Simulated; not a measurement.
# States layer by layer in 1T-NiF₂ monolayer

The density of states of 1T-NiF₂ monolayer, projected onto the atoms of each layer (PBE-D3(BJ), 24 × 24 k-points in the plane). Symbols along the top name the layers, the dashed line is the valence edge. The brightest or darkest 1 % of values share one colour.

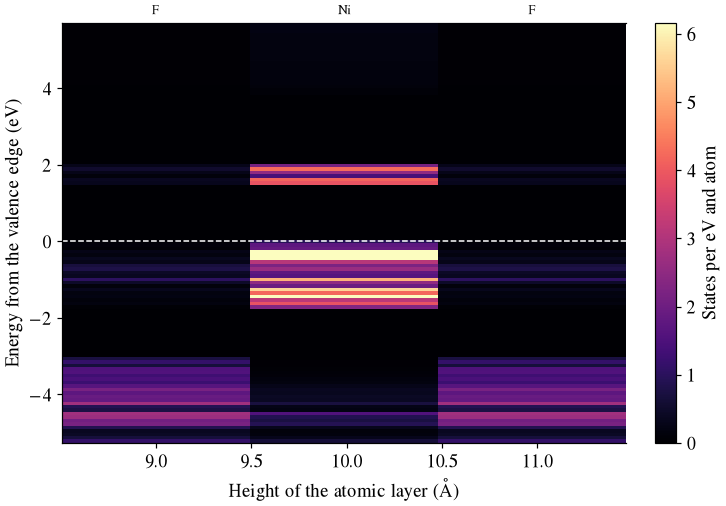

On this mesh of k-points the gap is 1.54 eV, and no layer has states in it. In the top 1 eV of the valence band the Ni layer at 10.0 Å has the most states per atom (3.78 per eV), in the lowest 1 eV of the conduction band the Ni layer at 10.0 Å (1.53). The sheet is a model: the run doesn't tell whether it can be made.

Unless a measurement is named, the values are calculated.

The run (SCF, bands and DOS, PBE-D3(BJ), spin-polarised, NiF2, 3 atoms, k-mesh 24×24×1, cutoff 420 eV) took 35 s on 2 threads of Intel Xeon at 2.70GHz, shared host.
